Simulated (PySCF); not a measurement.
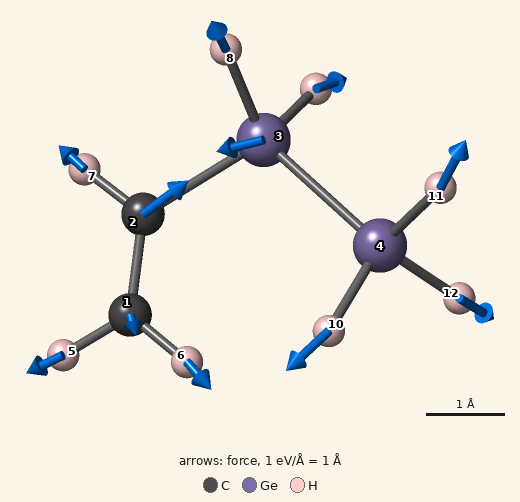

Starting geometry of C2H8Ge2 with the computed forces as blue arrows. A ball-and-stick model, seen at a tilt.

The start comes from GFN2-xTB.

All numbers below come from PBE0-D3(BJ)/def2-SVP geometry optimisation, gas phase in PySCF 2.14.0, density-fitted response routines. 

Is this structure relaxed? If not, where do the atoms go?

It isn't relaxed: the largest force vector, on an H atom, is 0.86 eV/Å. The final displacements have little in common with the starting forces (cosine between the two patterns 0.02). Over 10 geometry steps the energy falls by 14.9 kJ/mol. An H atom moves most after the best rigid fit: 0.55 Å. By element the largest moves are H 0.55 Å, Ge 0.11 Å, C 0.09 Å. Among the contacts that change: Ge–Ge 2.378 → 2.420 Å, Ge–H 1.501 → 1.541 Å, C–H 1.080 → 1.096 Å, C–C 1.322 → 1.335 Å. Among the angles between lasting bonds that change: H–Ge–H 103.0° → 107.0°, H–Ge–H 104.4° → 108.3°, Ge–Ge–H 113.6° → 109.9°. Among other motions, groups turn about Ge–Ge by about 30°.

Time and hardware: the PBE0-D3(BJ)/def2-SVP geometry optimisation behind this (12 atoms in its input) took 3.6 min of wall time on one thread (processor not recorded).
